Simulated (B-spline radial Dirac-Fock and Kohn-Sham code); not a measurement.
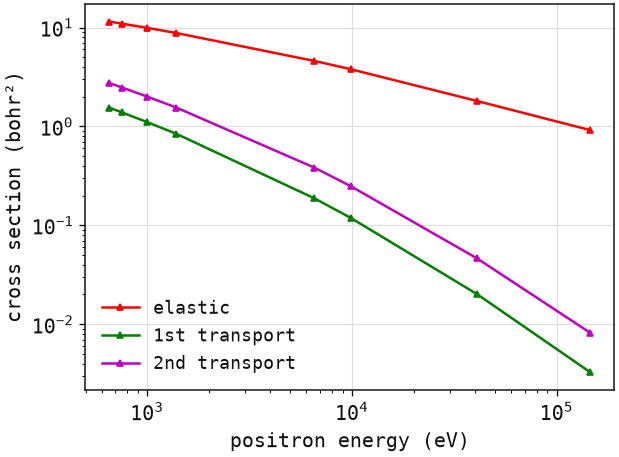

Integrated elastic and transport cross sections for positrons against energy. It refers to atomic Cn. Method: Dirac partial waves in the static Dirac–Fock field, no polarisation or annihilation (computed with a B-spline radial code).

Q: Why does the transport cross section fall faster?

A: It weights each event by 1 − cos θ, and fast positrons are deflected by small angles: at 146 keV it is 280 times smaller than the elastic one.
